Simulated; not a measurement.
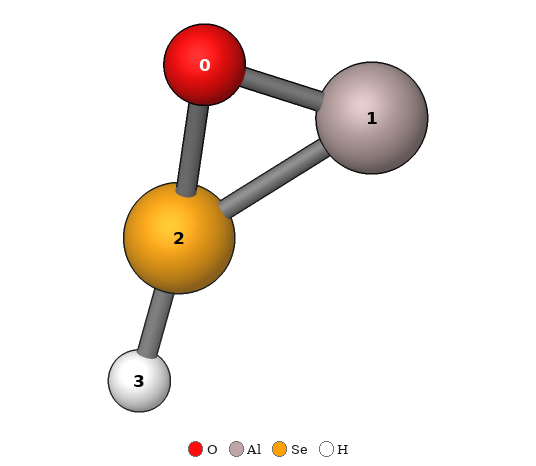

The structure as it stands in the input. Atoms are numbered from 0, in the order of the input.

The calculation was set up as follows.

```yaml
crystal:
  periodic: [false, false, false]
  atoms:
    - {symbol: O, position_ang: [-1.121767, -0.663379, -0.138016]}
    - {symbol: Al, position_ang: [0.182037, 0.434873, -0.074869]}
    - {symbol: Se, position_ang: [0.364583, -1.683823, 0.609088]}
    - {symbol: H, position_ang: [1.304630, -2.559172, 1.402924]}
basis:
  gaussian: {orbitals: def2-SVP}
hamiltonian: {xc: pbe, dispersion: d4}
relax: {f_tol: 0.03, max_steps: 250}
```

Command:

```sh
dft run in.yaml --threads 2 --pin off --events-out ev --progress --plain --max-ram 4352MiB
```

Output (its end):

```
740 factors; their error is unknown
mean field -73982.61114586 eV, -2718.8108123953 hartree, gradient 1.2e-5 eV, S^2 0.000000; 1 other end points of the search recorded, 0 dependent functions left out
the calculation of the forces begins
reference -73982.61117607 eV, -2718.8108135055 hartree; 28, 28 occupied and 41, 41 virtual orbitals, 740 factors
Total energy: -73982.71225788 eV, -2718.8145281938 hartree
Atom 0 at    -0.831454    -0.804874     0.296393 Å, force     0.011736    -0.014297    -0.019102 eV/Å
Atom 1 at     0.177085     0.622059    -0.103770 Å, force     0.000523     0.004553     0.006511 eV/Å
Atom 2 at     0.458909    -2.117154     0.091126 Å, force    -0.025268     0.011977     0.016833 eV/Å
Atom 3 at     0.924944    -2.171532     1.515378 Å, force     0.013010    -0.002233    -0.004242 eV/Å
Dipole moment:     0.249130    -0.102222     0.073554 e Å
```

Time and hardware: the calculation behind this (4 atoms in its input) took 8.5 s (wall time) on 2 threads of Arm Neoverse V2. The host was shared with other jobs. The program was a development build.
